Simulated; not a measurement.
# La on the Rh(111) surface

La atoms on one face of a Rh(111) slab of four planes, one for every four atoms of the outermost plane. The atoms were relaxed with PBE. Deeper planes are drawn paler.

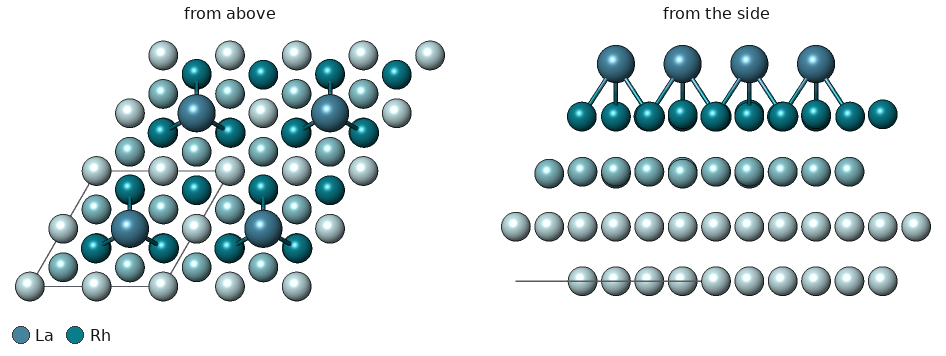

Each La sits in a hollow between three atoms, 2.10 Å above the outermost plane of Rh, with La–Rh distances of 2.65 Å. No atom of the second plane lies below it, which makes it the fcc hollow. Whether another site would be lower in energy isn't told by this run.

The run (relaxation of atoms and DOS, PBE, LaRh16, 17 atoms, k-mesh 6×6×1, cutoff 420 eV) took 4.9 min on 4 threads of Arm Neoverse V1, shared host.
